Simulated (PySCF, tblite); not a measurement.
# C₂H₆AlCl: metal-cation adducts

Wanted: metal-cation adducts for C₂H₆AlCl (`[CH3][Al]([CH3])[Cl]`).

Programs: tblite 0.8.0 and PySCF 2.14.0, with routines of our own; each step states its level. All values are computed. Atoms count from 0.

### 1 The system as given

10 atoms, charge 0, multiplicity 1; geometry from: start built from the parent or by distance geometry.

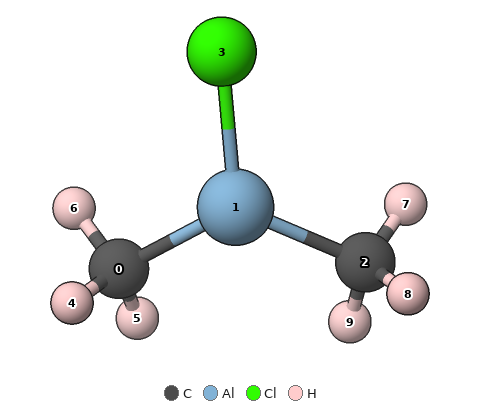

The starting geometry (carbon dark grey, aluminium light blue, chlorine green, hydrogen pink); sticks join atoms by distance alone.

### 2 Geometry optimisation with GFN2-xTB

Job settings and geometry (Å):

```
{"job": {"kind": "relax", "xc": "GFN2-xTB", "basis": "xTB"}, "charge": 0, "multiplicity": 1}
C     -1.620400    -0.493700     0.065900
Al    -0.072800     0.750000     0.262900
C      1.754900    -0.111200     0.055100
Cl    -0.411200     2.854800    -0.353500
H     -2.220700    -0.523500     1.009200
H     -1.327900    -1.492700    -0.305300
H     -2.300200    -0.055600    -0.722900
H      2.243400     0.310200    -0.859700
H      2.379300    -0.028000     0.939700
H      1.593300    -1.200900    -0.136700
```

The run is started by

```
$ OMP_NUM_THREADS=1 python redox_run.py task.json out
```

One launch serves the whole session: the jobs run in the order shown.

Output:

```text
step      E/eV     max force
  0    -353.32253    2.002
  1    -353.48227    1.629
  2    -353.67648    1.254
  3    -353.71846    0.810
  4    -353.74988    0.454
  5    -353.76046    0.459
  6    -353.77185    0.371
  7    -353.77838    0.186
  8    -353.78387    0.234
  9    -353.78902    0.227
 10    -353.79455    0.204
 11    -353.80145    0.220
 12    -353.81020    0.250
 13    -353.81865    0.265
 14    -353.82448    0.170
 15    -353.82706    0.111
 16    -353.82877    0.139
 17    -353.83174    0.178
 18    -353.83511    0.188
 19    -353.83764    0.119
 20    -353.83905    0.094
 21    -353.84009    0.097
 22    -353.84120    0.117
 23    -353.84216    0.084
 24    -353.84266    0.042
 25    -353.84284    0.032
 26    -353.84297    0.040
 27    -353.84317    0.051
 28    -353.84342    0.047
 29    -353.84369    0.046
 30    -353.84394    0.052
 31    -353.84421    0.050
 32    -353.84464    0.080
 33    -353.84537    0.123
 34    -353.84642    0.139
 35    -353.84738    0.091
 36    -353.84781    0.040
 37    -353.84793    0.022
 38    -353.84798    0.026
 39    -353.84803    0.024
 40    -353.84807    0.019
 41    -353.84812    0.018
 42    -353.84815    0.021
 43    -353.84819    0.027
 44    -353.84823    0.024
 45    -353.84827    0.014
 46    -353.84829    0.009
```

Along the way: (not every step is listed)

```
step  energy from step 0 (eV)  largest force (eV/Å)
   0                   0.0000                2.0023
   1                  -0.1597                1.6288
   2                  -0.3540                1.2539
   3                  -0.3959                0.8101
   4                  -0.4274                0.4539
   5                  -0.4379                0.4588
   6                  -0.4493                0.3712
   7                  -0.4559                0.1864
   8                  -0.4613                0.2340
  11                  -0.4789                0.2202
  14                  -0.5020                0.1699
  17                  -0.5092                0.1781
  20                  -0.5165                0.0937
  23                  -0.5196                0.0839
  26                  -0.5204                0.0401
  29                  -0.5212                0.0456
  32                  -0.5221                0.0803
  35                  -0.5249                0.0908
  38                  -0.5255                0.0260
  41                  -0.5256                0.0177
  42                  -0.5256                0.0214
  43                  -0.5257                0.0275
  44                  -0.5257                0.0244
  45                  -0.5257                0.0140
  46                  -0.5258                0.0091
```

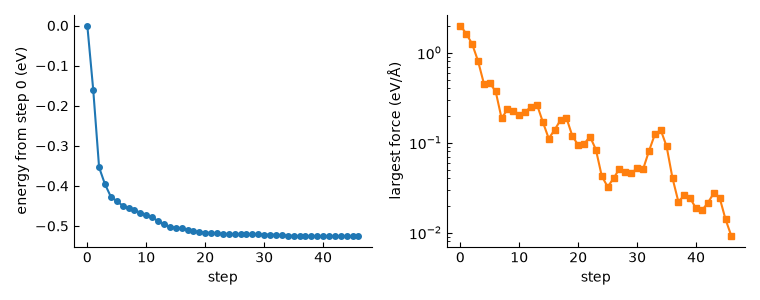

Energy and force, step by step.

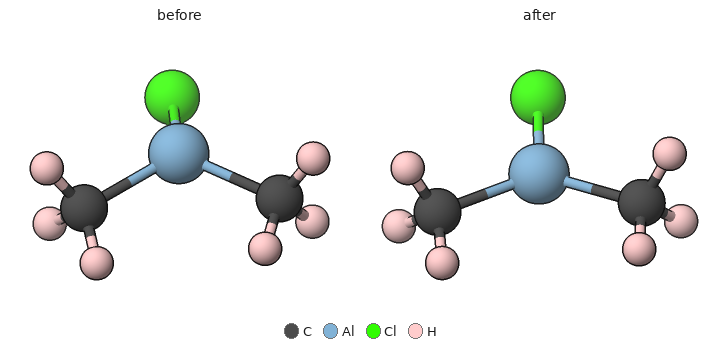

Before and after, at one scale.

Close pairs (by a distance rule), those that changed most:

```
   bond  before (Å)  after (Å)  change (Å)
Al1–Cl3       2.219      2.039      -0.180
 Al1–C2       2.031      1.993      -0.038
  C0–H6       1.130      1.095      -0.034
  C2–H9       1.118      1.091      -0.027
  C2–H7       1.119      1.095      -0.024
  C0–H4       1.119      1.095      -0.024
  C0–H5       1.105      1.092      -0.013
  C2–H8       1.086      1.095      +0.009
```

The next job starts from the end point, and lists it.

### 3 Infrared spectrum with GFN2-xTB

Job settings and geometry (Å):

```
{"job": {"kind": "ir", "xc": "GFN2-xTB", "basis": "xTB"}, "charge": 0, "multiplicity": 1}
C     -1.733770    -0.466339     0.008918
Al    -0.065615     0.624594    -0.038655
C      1.794247    -0.091683    -0.003364
Cl    -0.272389     2.651978    -0.105632
H     -2.208712    -0.431463     0.994752
H     -1.568812    -1.520257    -0.222963
H     -2.479054    -0.087021    -0.698435
H      2.401230     0.337151    -0.807894
H      2.305701     0.169847     0.928766
H      1.844940    -1.177499    -0.100548
```

Output:

```text
mode    cm-1     km/mol
  1     -21.3      0.00
  2      19.1      0.03
  3     119.5      2.70
  4     127.8      5.51
  5     185.3      0.28
  6     459.3      5.92
  7     504.4      0.04
  8     538.8     22.48
  9     569.2      8.95
 10     617.7     89.91
 11     669.6    392.53
 12     684.7    155.60
 13    1293.1      2.59
 14    1301.5      3.04
 15    1445.2      0.85
 16    1449.1      4.13
 17    1453.1      1.17
 18    1456.2      0.40
 19    2924.4      1.31
 20    2927.0     32.71
 21    2935.7     27.58
 22    2940.6     20.68
 23    2967.8      3.88
 24    2973.9     53.25
ZPE 182.935  H(298)-E 206.125  G(298)-E 97.599 kJ/mol  S 364.00 J/(mol K)
```

Which atoms move in the most intense modes:

```
cm⁻¹  km/mol                                atoms
 539    22.5   H9 27 %, H5 24 %, H6 11 %, C2 11 %
 618    89.9   H4 20 %, H8 18 %, H7 14 %, H6 12 %
 670   392.5  Al1 38 %, H9 15 %, H5 14 %, C0 10 %
 685   155.6           Al1 48 %, C2 20 %, C0 19 %
2927    32.7                     H6 46 %, H7 30 %
2936    27.6                     H4 40 %, H8 38 %
2941    20.7   H4 28 %, H8 26 %, H7 21 %, H6 18 %
2974    53.2                     H9 70 %, H5 23 %
```

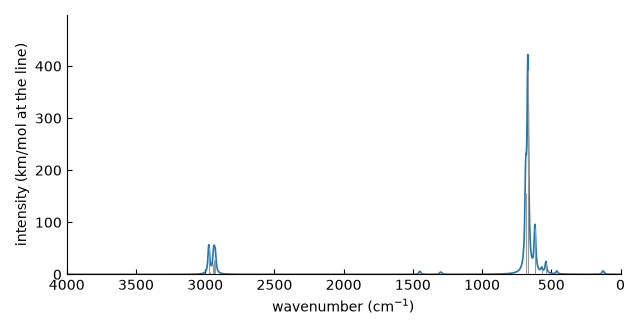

The infrared spectrum from these modes, unscaled. Lines are broadened to a width of 14 cm⁻¹ (Lorentzian).

### 4 Optimising the geometry at PBE0-D3(BJ)/def2-SVP

Settings changed since step 3:

```diff
@@ -1,2 +1,2 @@
-{"job": {"kind": "ir", "xc": "GFN2-xTB", "basis": "xTB"}, "charge": 0, "multiplicity": 1}
+{"job": {"xc": "PBE0", "basis": "def2-SVP", "d3": "d3bj", "grid": 1, "kind": "geom"}, "charge": 0, "multiplicity": 1}
 C     -1.733770    -0.466339     0.008918
```

Output:

```text
step   0  E = -781.89798603  max force = 0.040426
step   1  E = -781.90115164  max force = 0.004821
step   2  E = -781.90149747  max force = 0.002490
step   3  E = -781.90174132  max force = 0.001316
step   4  E = -781.90176012  max force = 0.000870
step   5  E = -781.90176340  max force = 0.000217
optimisation converged
```

Run time: 17 s. Hardware: 1 thread of Arm Neoverse V1, shared host.

Step by step:

```
step  energy from step 0 (eV)  largest force component (eV/Å)
   0                   0.0000                          2.0788
   1                  -0.0861                          0.2479
   2                  -0.0956                          0.1280
   3                  -0.1022                          0.0677
   4                  -0.1027                          0.0447
   5                  -0.1028                          0.0112
```

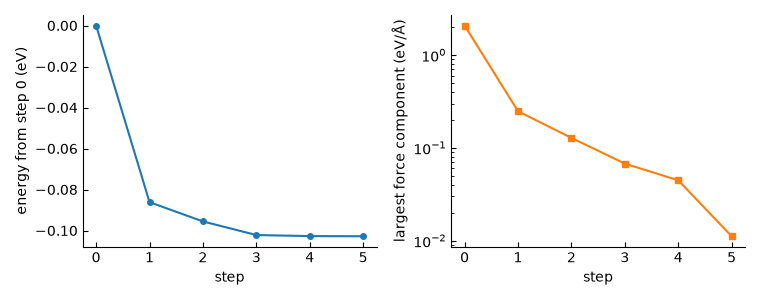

Energy and force, step by step.

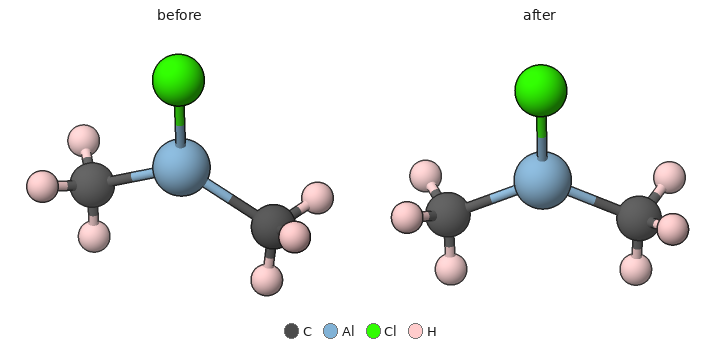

Before and after, at one scale.

Distances of close pairs at the start and the end, largest changes first:

```
   bond  before (Å)  after (Å)  change (Å)
Al1–Cl3       2.039      2.122      +0.083
 C0–Al1       1.994      1.946      -0.048
 Al1–C2       1.993      1.946      -0.047
  C2–H9       1.091      1.102      +0.010
  C0–H5       1.092      1.101      +0.010
  C2–H8       1.095      1.104      +0.009
  C0–H4       1.095      1.104      +0.009
  C0–H6       1.095      1.102      +0.007
```

The final coordinates are the input of the step that follows.

```
                         at the end point                value
rotational constants (GHz, main isotopes)  4.890, 3.085, 1.937
                        dipole moment (D)                 2.04
```

### 5 Single point (C2H6AlCl): wB97X-D3(BJ)/def2-TZVP

Geometry: PBE0-D3(BJ)/def2-SVP.

Job settings and geometry (Å):

```
{"job": {"kind": "sp", "xc": "wB97X", "basis": "def2-TZVP", "d3": "d3bj", "grid": 2}, "charge": 0, "multiplicity": 1}
C     -1.602554    -0.455968     0.571408
Al    -0.074424     0.577790    -0.048369
C      1.670511    -0.110815    -0.565480
Cl    -0.324563     2.682966    -0.141007
H     -1.798733    -0.250174     1.637864
H     -1.454450    -1.541848     0.461888
H     -2.519747    -0.175806     0.027610
H      2.050275     0.393509    -1.468762
H      2.407342     0.082518     0.233631
H      1.661931    -1.196687    -0.750275
```

Output:

```text
coarse grid: 9144 points
cycle   1  E = -782.6491745639  dE =  2.141e-02  |g| = 3.564e-01  |ddm| = 2.161e+00
cycle   2  E = -782.6768432668  dE = -2.767e-02  |g| = 2.303e-01  |ddm| = 4.771e-01
cycle   3  E = -782.6879589794  dE = -1.112e-02  |g| = 2.484e-02  |ddm| = 1.784e-01
cycle   4  E = -782.6882312218  dE = -2.722e-04  |g| = 6.566e-03  |ddm| = 4.277e-02
cycle   5  E = -782.6882550008  dE = -2.378e-05  |g| = 2.955e-03  |ddm| = 1.390e-02
cycle   6  E = -782.6882573876  dE = -2.387e-06  |g| = 5.865e-04  |ddm| = 3.220e-03
final grid: 78288 points
cycle   7  E = -782.6780286052  dE = -3.084e-05  |g| = 5.157e-03  |ddm| = 1.753e-02
cycle   8  E = -782.6780303412  dE = -1.736e-06  |g| = 2.544e-03  |ddm| = 4.068e-03
cycle   9  E = -782.6780310857  dE = -7.446e-07  |g| = 2.248e-04  |ddm| = 1.535e-03
cycle  10  E = -782.6780310996  dE = -1.388e-08  |g| = 9.058e-05  |ddm| = 2.779e-04
cycle  11  E = -782.6780311017  dE = -2.070e-09  |g| = 1.456e-05  |ddm| = 9.823e-05
converged SCF energy = -782.6780311017
```

Run time: 6 s. Hardware: 1 thread of Arm Neoverse V1, shared host; peak memory 0.7 GiB.

### 6 Geometry optimisation with GFN2-xTB

This step treats C₂H₆AlClCs+, `[CH3][Al]([CH3])[Cl].[Cs+]`.

Job settings and geometry (Å):

```
{"job": {"kind": "relax", "xc": "GFN2-xTB", "basis": "xTB"}, "charge": 1, "multiplicity": 1}
C     -1.586300    -0.462100     0.566100
Al    -0.085200     0.586400    -0.071400
C      1.688000    -0.118400    -0.562300
Cl    -0.327100     2.697600    -0.161600
H     -1.802000    -0.254000     1.649200
H     -1.465400    -1.543600     0.453100
H     -2.519300    -0.170000     0.016600
H      2.061700     0.402500    -1.463700
H      2.416400     0.075700     0.232400
H      1.652600    -1.199400    -0.745000
Cs    -0.371100     6.311700    -0.170600
```

Output:

```text
step      E/eV     max force
  0    -349.93941    1.408
  1    -349.97874    0.420
  2    -349.99264    0.311
  3    -350.00329    0.394
  4    -350.02564    0.396
  5    -350.04139    0.410
  6    -350.05629    0.377
  7    -350.06857    0.387
  8    -350.08138    0.345
  9    -350.09058    0.334
 10    -350.09731    0.249
 11    -350.10442    0.360
 12    -350.11254    0.435
 13    -350.12086    0.342
 14    -350.12948    0.379
 15    -350.13719    0.258
 16    -350.14338    0.343
 17    -350.14905    0.278
 18    -350.15288    0.218
 19    -350.15493    0.174
 20    -350.15608    0.098
 21    -350.15679    0.111
 22    -350.15757    0.134
 23    -350.15852    0.113
 24    -350.15952    0.125
 25    -350.16040    0.111
 26    -350.16127    0.100
 27    -350.16266    0.125
 28    -350.16567    0.197
 29    -350.17203    0.303
 30    -350.17628    0.256
 31    -350.17894    0.190
 32    -350.18078    0.091
 33    -350.18157    0.065
 34    -350.18200    0.051
 35    -350.18222    0.045
 36    -350.18239    0.033
 37    -350.18251    0.024
 38    -350.18258    0.021
 39    -350.18262    0.022
 40    -350.18267    0.021
 41    -350.18275    0.027
 42    -350.18285    0.038
 43    -350.18294    0.036
 44    -350.18302    0.024
 45    -350.18308    0.023
 46    -350.18315    0.021
 47    -350.18319    0.017
 48    -350.18321    0.010
```

Along the way: (not every step is listed)

```
step  energy from step 0 (eV)  largest force (eV/Å)
   0                   0.0000                1.4077
   1                  -0.0393                0.4203
   2                  -0.0532                0.3106
   3                  -0.0639                0.3944
   4                  -0.0862                0.3962
   5                  -0.1020                0.4099
   6                  -0.1169                0.3768
   7                  -0.1292                0.3867
   8                  -0.1420                0.3447
  11                  -0.1650                0.3596
  14                  -0.1901                0.3788
  17                  -0.2096                0.2778
  20                  -0.2167                0.0983
  23                  -0.2191                0.1132
  26                  -0.2219                0.0995
  29                  -0.2326                0.3032
  32                  -0.2414                0.0907
  35                  -0.2428                0.0455
  38                  -0.2432                0.0215
  41                  -0.2433                0.0275
  43                  -0.2435                0.0361
  44                  -0.2436                0.0237
  45                  -0.2437                0.0229
  46                  -0.2437                0.0207
  47                  -0.2438                0.0175
  48                  -0.2438                0.0105
```

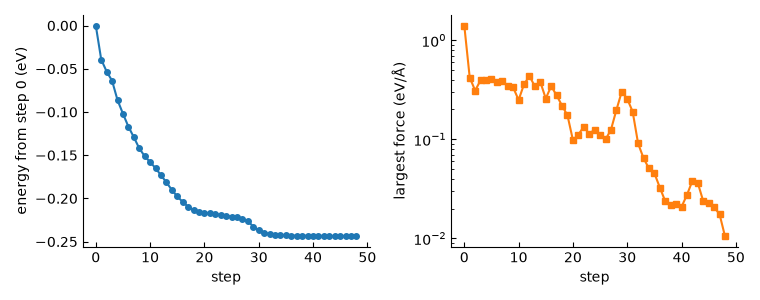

Energy and largest force along the relaxation.

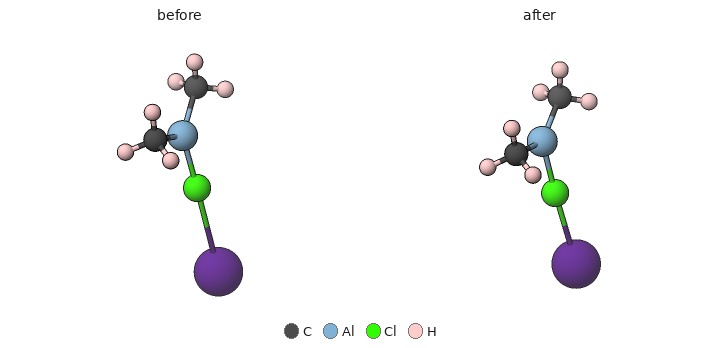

The geometry before (left) and after (right).

Distances of close pairs at the start and the end, largest changes first:

```
    bond  before (Å)  after (Å)  change (Å)
Cl3–Cs10       3.614      3.047      -0.567
  C0–Al1       1.939      1.980      +0.041
 Al1–Cl3       2.127      2.094      -0.033
   C0–H4       1.124      1.097      -0.027
   C0–H6       1.121      1.097      -0.024
  Al1–C2       1.970      1.981      +0.010
   C2–H7       1.106      1.098      -0.009
   C2–H9       1.097      1.093      -0.004
```

The next job starts from the end point, and lists it.

### 7 Harmonic vibrations with GFN2-xTB

Job settings and geometry (Å):

```
{"job": {"kind": "ir", "xc": "GFN2-xTB", "basis": "xTB"}, "charge": 1, "multiplicity": 1}
C     -1.733769    -0.363242     0.600315
Al    -0.042276     0.452615    -0.027199
C      1.794709    -0.007732    -0.607526
Cl    -0.275982     2.533540    -0.066191
H     -1.937750    -0.109095     1.647313
H     -1.714456    -1.453566     0.533025
H     -2.597290    -0.011378     0.022231
H      2.086629     0.550420    -1.506382
H      2.538251     0.229220     0.162467
H      1.900547    -1.071978    -0.831372
Cs    -0.356367     5.577700    -0.183812
```

Output:

```text
mode    cm-1     km/mol
  1     -10.3      1.82
  2      25.0      3.98
  3      53.2      0.12
  4      63.0      0.14
  5      69.2      1.08
  6     132.8      3.09
  7     134.5      5.46
  8     193.2      0.36
  9     428.2     30.95
 10     528.1      0.30
 11     539.8      0.57
 12     546.7     13.01
 13     625.8    105.18
 14     644.3    363.79
 15     719.1     94.49
 16    1269.6      0.46
 17    1281.8      0.48
 18    1409.9      1.06
 19    1413.9      8.03
 20    1415.5      1.31
 21    1419.6      4.82
 22    2905.8     16.53
 23    2911.1      8.41
 24    2921.6     21.02
 25    2925.2      2.96
 26    2964.1      1.08
 27    2967.9      5.32
ZPE 182.544  H(298)-E 212.081  G(298)-E 82.128 kJ/mol  S 435.86 J/(mol K)
```

The strongest bands and the atoms that carry them (share of the mass-weighted mode):

```
cm⁻¹  km/mol                                atoms
 428    30.9                   Cl3 49 %, Al1 28 %
 547    13.0   H5 24 %, H9 23 %, H7 16 %, H6 13 %
 626   105.2   H8 20 %, H4 20 %, H6 14 %, H7 12 %
 644   363.8  H5 21 %, H9 20 %, Al1 16 %, C0 11 %
 719    94.5           Al1 50 %, C0 20 %, C2 20 %
2906    16.5                              H7 87 %
2911     8.4                     H6 76 %, H4 13 %
2922    21.0                     H4 56 %, H8 33 %
```

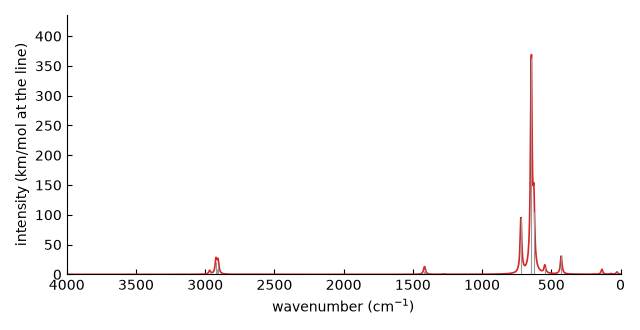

The infrared spectrum from these modes, unscaled. Lines are broadened to a width of 14 cm⁻¹ (Lorentzian).

### 8 Optimising the geometry at PBE0-D3(BJ)/def2-SVP

This step treats C₂H₆AlClCs+, `[CH3][Al]([CH3])[Cl].[Cs+]`.

Settings changed since step 7:

```diff
@@ -1,2 +1,2 @@
-{"job": {"kind": "ir", "xc": "GFN2-xTB", "basis": "xTB"}, "charge": 1, "multiplicity": 1}
+{"job": {"xc": "PBE0", "basis": "def2-SVP", "d3": "d3bj", "grid": 1, "kind": "geom"}, "charge": 1, "multiplicity": 1}
 C     -1.733769    -0.363242     0.600315
```

Output:

```text
step   0  E = -801.91495536  max force = 0.030027
step   1  E = -801.92046437  max force = 0.016781
step   2  E = -801.92298813  max force = 0.005199
step   3  E = -801.92322936  max force = 0.001481
step   4  E = -801.92325330  max force = 0.000191
step   5  E = -801.92325337  max force = 0.000200
optimisation converged
```

Wall time 33 s (1 thread of Arm Neoverse V1, shared host); peak memory 0.5 GiB.

The steps of the relaxation:

```
step  energy from step 0 (eV)  largest force component (eV/Å)
   0                   0.0000                          1.5441
   1                  -0.1499                          0.8629
   2                  -0.2186                          0.2673
   3                  -0.2251                          0.0762
   4                  -0.2258                          0.0098
   5                  -0.2258                          0.0103
```

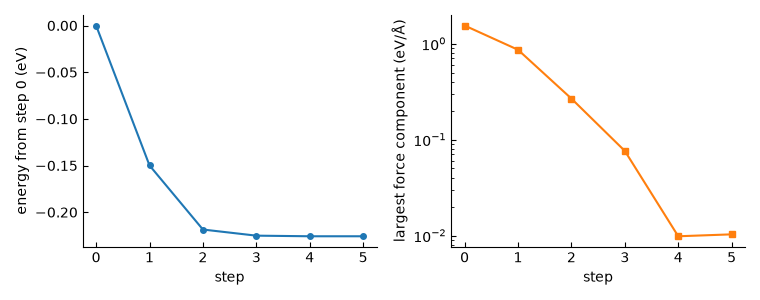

Energy and largest force along the relaxation.

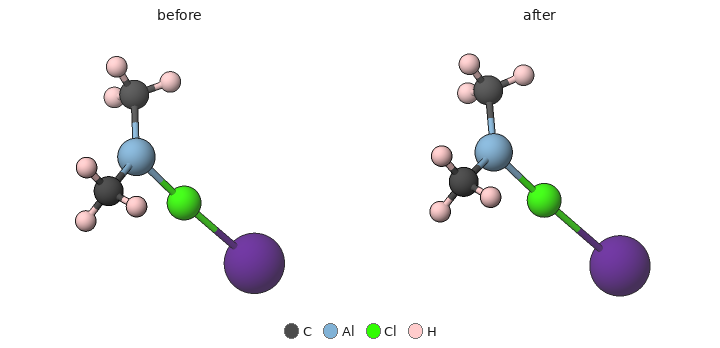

The geometry before (left) and after (right).

Distances of close pairs at the start and the end, largest changes first:

```
    bond  before (Å)  after (Å)  change (Å)
Cl3–Cs10       3.047      3.304      +0.256
 Al1–Cl3       2.094      2.198      +0.104
  Al1–C2       1.981      1.932      -0.049
  C0–Al1       1.980      1.932      -0.048
   C2–H9       1.093      1.101      +0.009
   C0–H5       1.093      1.101      +0.009
   C2–H8       1.096      1.104      +0.007
   C0–H4       1.097      1.103      +0.007
```

The end geometry stands in the next job.

```
                         at the end point                value
  point group (found at 0.08 Å tolerance)                   C1
rotational constants (GHz, main isotopes)  4.686, 0.342, 0.320
```

### 9 Single point (C₂H₆AlClCs+): wB97X-D3(BJ)/def2-TZVP

Geometry: PBE0-D3(BJ)/def2-SVP.

Job settings and geometry (Å):

```
{"job": {"kind": "sp", "xc": "wB97X", "basis": "def2-TZVP", "d3": "d3bj", "grid": 2}, "charge": 1, "multiplicity": 1}
C     -1.641763    -0.414877     0.575262
Al    -0.054863     0.501679    -0.036107
C      1.707877    -0.074303    -0.578668
Cl    -0.294709     2.685843    -0.091668
H     -1.847507    -0.177320     1.632749
H     -1.541753    -1.508220     0.491341
H     -2.531689    -0.107053     0.002334
H      2.044341     0.438409    -1.494088
H      2.448833     0.155571     0.206261
H      1.745716    -1.160065    -0.758911
Cs    -0.372244     5.986865    -0.205578
```

Output:

```text
coarse grid: 46728 points
cycle   1  E = -802.6733678652  dE = -3.171e+00  |g| = 4.178e-01  |ddm| = 2.769e+00
cycle   2  E = -802.7100538617  dE = -3.669e-02  |g| = 2.345e-01  |ddm| = 6.212e-01
cycle   3  E = -802.7218103643  dE = -1.176e-02  |g| = 3.742e-02  |ddm| = 2.025e-01
cycle   4  E = -802.7221989290  dE = -3.886e-04  |g| = 6.641e-03  |ddm| = 4.322e-02
cycle   5  E = -802.7222271695  dE = -2.824e-05  |g| = 2.598e-03  |ddm| = 1.449e-02
cycle   6  E = -802.7222296902  dE = -2.521e-06  |g| = 8.881e-04  |ddm| = 3.605e-03
final grid: 93696 points
cycle   7  E = -802.7222233632  dE = -2.704e-07  |g| = 6.020e-04  |ddm| = 1.465e-03
cycle   8  E = -802.7222234182  dE = -5.501e-08  |g| = 4.215e-04  |ddm| = 6.661e-04
cycle   9  E = -802.7222234584  dE = -4.022e-08  |g| = 4.009e-05  |ddm| = 2.713e-04
cycle  10  E = -802.7222234601  dE = -1.677e-09  |g| = 1.047e-05  |ddm| = 1.212e-04
converged SCF energy = -802.7222234601
```

Wall time 11 s (1 thread of Arm Neoverse V1, shared host); peak memory 0.88 GiB.

[end of part 1 of 3]
